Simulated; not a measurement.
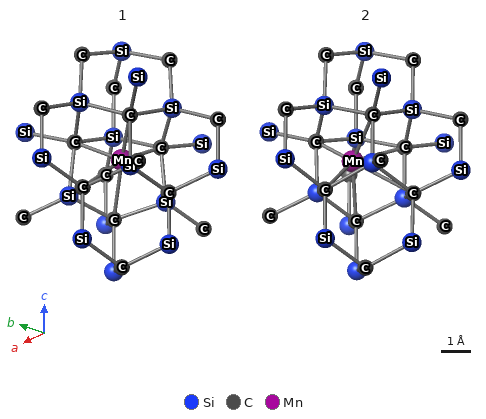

Two geometries of a defect cell of composition Si48C48Mn (cell charge +4), drawn at one scale. One is the start of a relaxation, the other its converged end. A ball-and-stick model of the atoms within 4.2 Å of the atom that moves most (axes of the cell of the calculation (origin shifted)), seen from a free direction.

Theory: DFT, PBEsol, PAW, plane waves. Settings: plane-wave cutoff 420 eV; k-point mesh 1 × 1 × 1; mesh shifted by (0.25, 0.25, 0.25); collinear spin; atoms relaxed in a fixed cell; force threshold 0.03 eV/Å; at most 80 steps.

Which of the two is the end point?

Structure 1 is the relaxed one. The largest move is that of the Mn atom, 0.46 Å along [−2 −1 0]. Largest moves by element: Mn 0.46 Å, Si 0.24 Å, C 0.14 Å. The cell stays as it was. Near-neighbour distances that change, for instance: Mn–Si 1.645 → 2.231 Å, C–Mn 2.766 → 2.305 Å, C–Mn 1.636 → 1.989 Å, Si–Si 3.063 → 3.408 Å. Bond angles that change, for instance: Si–C–Si 107.8° → 124.9°, C–Mn–C 150.8° → 167.5°, C–Mn–C 104.5° → 88.7°. Over 6 geometry steps the energy falls by 8.541 eV per cell of the calculation. The largest force component goes from 19 to 0.0086 eV/Å. Cost: 6.6 s on 1 × NVIDIA GB200 with 8 threads of Arm Neoverse-V2, peak memory 2 GiB.

Limits of the set-up: the cell is charged, on a uniform background, and energies carry no finite-size correction.
